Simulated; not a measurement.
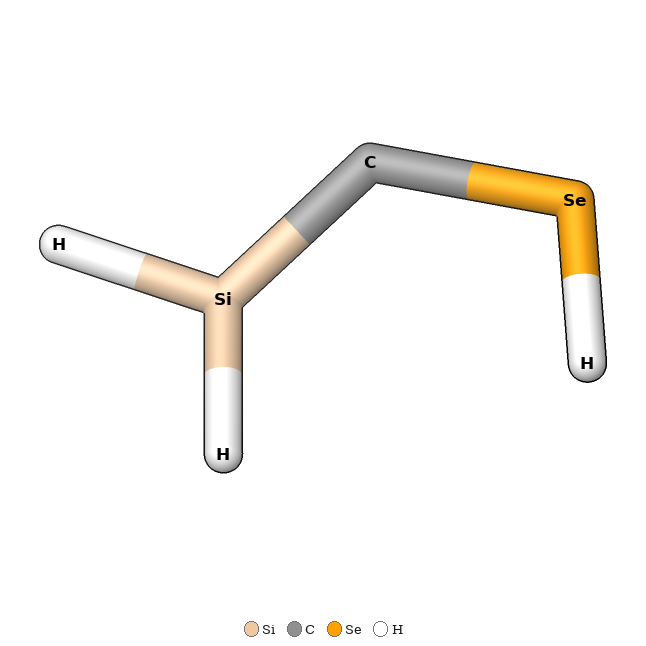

The species has charge −1 and is a spin singlet. The computed structure is the end point of a PBE0-D4/def2-TZVPD optimisation. No frequency run is at hand to confirm it as a minimum. Level of theory: RKS PBE0-D4/def2-TZVPPD.

### Give the HOMO energy (Kohn–Sham orbital) at this level.

−0.39 eV.

Time and hardware: the PBE0-D4/def2-TZVPPD run behind this (6 atoms in its input) took 3.5 s on 2 threads of Arm Neoverse V2. The host was shared with other jobs. The program was a development build.
